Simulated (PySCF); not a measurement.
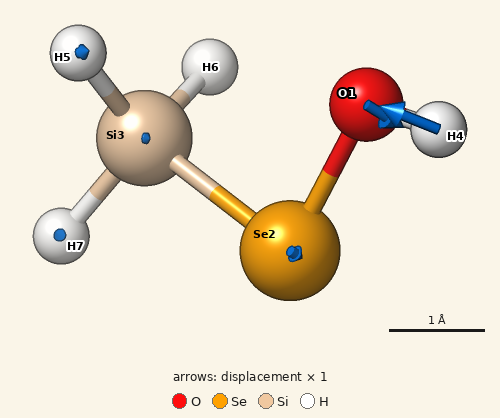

This is a relaxation of SiH4SeO. The starting structure is drawn; blue arrows show the displacements, at their true length. The two geometries are superimposed by the best rigid fit.

A ball-and-stick model, seen from a free direction.

The calculation used RKS PBE0-D4/def2-TZVP, density fitting (PySCF). 

Describe the change and its energy.

Answer. The atom that moves furthest after the best rigid fit is H4 (0.70 Å). Largest moves by element: H 0.70 Å, O 0.52 Å, Se 0.19 Å, Si 0.08 Å. Among the contacts that change: Si3–H5 1.458 → 1.485 Å, Si3–H6 1.460 → 1.483 Å, O1–Se2 1.840 → 1.817 Å, Se2–Si3 2.276 → 2.284 Å. Among the angles between lasting bonds that change: O1–Se2–Si3 92.0° → 96.8°, Se2–Si3–H5 108.2° → 110.8°, H5–Si3–H7 112.6° → 110.4°. Among other motions, groups turn about O1–Se2 by about 90°. After 36 geometry steps the energy has fallen by 0.148 eV. Cost: 5.9 min on 2 threads of Oxide Virtual Turin-like (shared host).
